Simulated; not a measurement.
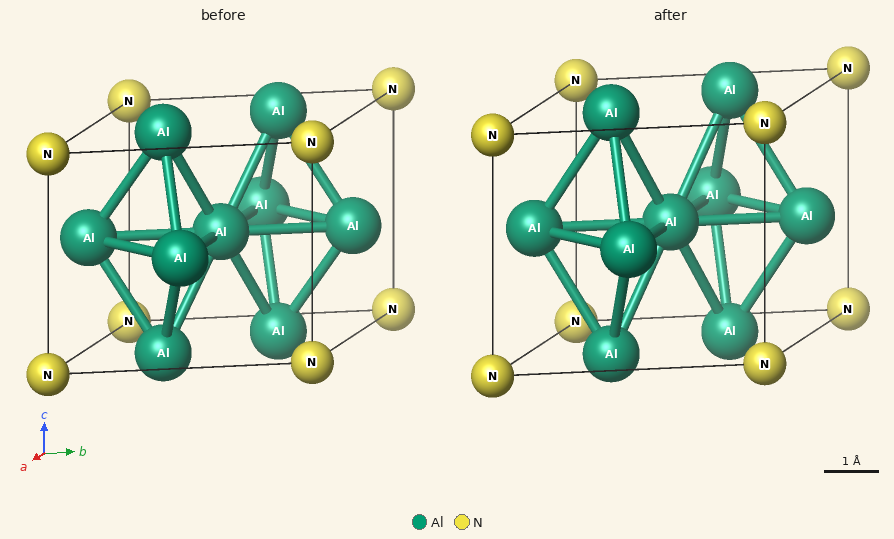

The structure of crystalline Al5N (a generated structure, set up in P6/mmm) (coarse preliminary run) before (left) and after (right) a relaxation, at one scale.

A ball-and-stick model of the cell of the calculation, seen slightly off an axis.

Computed with an electronic-structure code, DFT PBE, scalar-relativistic, plane waves, PAW. (plane-wave cutoff 420 eV; k-point mesh 6 × 6 × 4; occupations gaussian; smearing width 0.1 eV; collinear spin; cell and atoms relaxed; force threshold 0.04 eV/Å; at most 70 steps)

### Describe what moved and what it gained.

The atoms keep their places relative to the cell (all moves are under 0.005 Å). The volume changes by +15.9 %, with a = b 5.075 → 5.227 Å (+3.0 %), c 4.225 → 4.618 Å (+9.3 %). Among the contacts that change: Al–Al 2.571 → 2.758 Å, Al–Al 2.538 → 2.614 Å. Among the angles between lasting bonds that change: Al–Al–Al 110.5° → 113.7°, Al–Al–Al 59.1° → 56.6°. The space group stays P6/mmm (No. 191). Over 4 accepted moves (6 points after the start) the energy falls by 101 meV per atom. All forces vanish by symmetry, so only the cell relaxes. The pressure goes from 12.06 to 0.00 GPa. At 2 points the geometry stayed and the basis and grid were re-selected for the new cell (energy shift of 4.5 meV per atom at most each time). The run took 43 s on 1 thread of Intel(R) Xeon(R) Processor @ 2.70GHz (shared host), peak memory 0.41 GiB.

Limits of the set-up: the k-point mesh may be coarse for a cell with partly filled bands.
